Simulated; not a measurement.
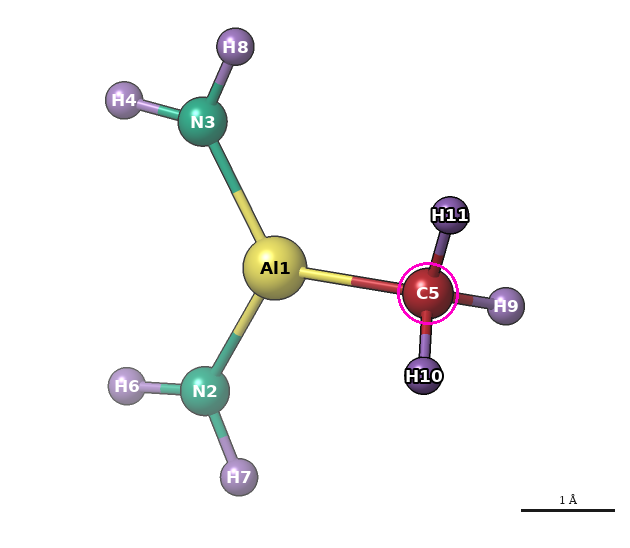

Orthographic view. Depth is shown by fading: the farther an atom, the more it takes the colour of the background. The computed structure is the end point of a PBE0-D4/def2-TZVP optimisation.

Which atoms are bonded to the circled atom?

The circled atom is C5; it is bonded to Al1, H9, H10, H11.

Which atom is farthest from the viewer?

H6, 1.5 Å behind the mean position.

Of C5 and H9, which is nearer the viewer?

C5; the bond to H9 points away from the viewer, so it looks shorter than its 1.09 Å.

What is the shortest path along bonds from the circled atom to H7?

C5–Al1–N2–H7, 3 bonds; through space the two are 3.44 Å apart.

Run time: the PBE0-D4/def2-TZVP run behind this (11 atoms in its input) took 77 s on 4 threads of Intel Xeon at 2.5 GHz. The host was shared, so the time is rough. The program was a development build.
